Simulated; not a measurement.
**What a change does: single-point calculation on NH3**

System: NH3.
Method of run 1: RKS B3LYP-D4/def2-TZVPPD.

The geometry comes from this level: PBE0-D4/def2-TZVP. Text and figures count atoms from 1; the logs count them from 0 in places.

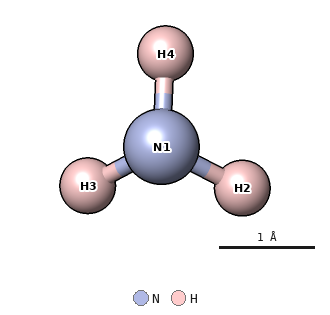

Figure 1. The input geometry (ball-and-stick view, seen on its broad side; atoms are numbered from 1 in the order of the input). Bond lengths as drawn: H–N 1.01 Å.

Input, run 1:
```yaml
crystal:
  periodic: [false, false, false]
  atoms:
    - {symbol: N, position_ang: [0.035725, -0.137553, -1.867387]}
    - {symbol: H, position_ang: [0.750136, 0.461714, -1.473246]}
    - {symbol: H, position_ang: [-0.858012, 0.161326, -1.497719]}
    - {symbol: H, position_ang: [0.205693, -1.074979, -1.525100]}
basis:
  gaussian: {orbitals: "def2-TZVPPD.json"}
hamiltonian: {xc: {name: B3LYP}, dispersion: d4}
```

Command:
```bash
dft run in.yaml --threads 2 --pin off --events-out ev --progress --plain --max-ram 5222MiB
```

Hardware: 2 threads of Intel Xeon, 108 GiB of memory available, shared host.

Output (run 1):
```
Functional definition: B3LYP
  parameter a0 = 0.2
  parameter ax = 0.72
  parameter ac = 0.81
  exchange = (1 - a0 - ax)*slater_x + ax*b88_x + a0*exact_x
  correlation = (1 - ac)*vwn_rpa_c + ac*lyp_c
356 factors; their error is unknown
mean field evaluation 1: about -1533.4331 eV, gradient 5.9e1 eV
mean field evaluation 2: about -1522.6259 eV, gradient 8.7e1 eV
mean field evaluation 4: about -1539.8996 eV, gradient 5.3e-1 eV
mean field evaluation 8: about -1539.8998 eV, gradient 2.6e-1 eV
mean field -1539.89990742 eV, -56.5902778162 hartree, gradient 5.0e-5 eV, S^2 0.000000; 0 other end points of the search recorded, 0 dependent functions left out
reference -1539.90007349 eV, -56.5902839189 hartree; 5, 5 occupied and 83, 83 virtual orbitals, 356 factors
Total energy: -1539.91811740 eV, -56.5909470205 hartree
```

For run 2 the input was changed thus:
```diff
-    - {symbol: N, position_ang: [0.035725, -0.137553, -1.867387]}
-    - {symbol: H, position_ang: [0.750136, 0.461714, -1.473246]}
-    - {symbol: H, position_ang: [-0.858012, 0.161326, -1.497719]}
-    - {symbol: H, position_ang: [0.205693, -1.074979, -1.525100]}
+    - {symbol: N, position_ang: [0.036042, -0.138661, -1.872575]}
+    - {symbol: H, position_ang: [0.746413, 0.461106, -1.471416]}
+    - {symbol: H, position_ang: [-0.854388, 0.162079, -1.495764]}
+    - {symbol: H, position_ang: [0.205475, -1.074015, -1.523697]}
```

Predict how the results change.

With the same method and basis, run 2 lies 0.01 kcal/mol lower.

Output (run 2):
```
Functional definition: B3LYP
  parameter a0 = 0.2
  parameter ax = 0.72
  parameter ac = 0.81
  exchange = (1 - a0 - ax)*slater_x + ax*b88_x + a0*exact_x
  correlation = (1 - ac)*vwn_rpa_c + ac*lyp_c
356 factors; their error is unknown
mean field evaluation 1: about -1533.4436 eV, gradient 5.9e1 eV
mean field evaluation 2: about -1522.6489 eV, gradient 8.7e1 eV
mean field evaluation 4: about -1539.9000 eV, gradient 5.4e-1 eV
mean field evaluation 8: about -1539.9001 eV, gradient 2.6e-1 eV
mean field -1539.90013000 eV, -56.5902859957 hartree, gradient 1.4e-5 eV, S^2 0.000000; 0 other end points of the search recorded, 0 dependent functions left out
reference -1539.90029593 eV, -56.5902920936 hartree; 5, 5 occupied and 83, 83 virtual orbitals, 356 factors
Total energy: -1539.91835686 eV, -56.5909558206 hartree
```

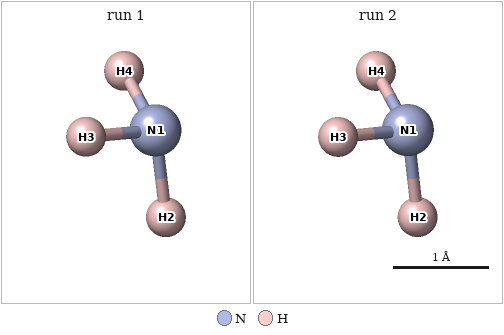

Figure 2. The two input geometries at one scale (ball-and-stick view, seen at a tilt). The atom that moves furthest after the best rigid fit is N1 (0.005 Å). By element the largest moves are N 0.005 Å, H 0.004 Å.

The two runs side by side:

```csv
quantity,run 1,run 2
outcome,converged,converged
total energy (hartree),−56.590947,−56.590956
basis functions,88,88
```

Two timed runs behind this (B3LYP-D4/def2-TZVPPD; inputs of 4 atoms) took 0.25 s of wall time each, on 2 threads of Intel Xeon 6975P-C. The machines were shared with other jobs. The program was a development build.
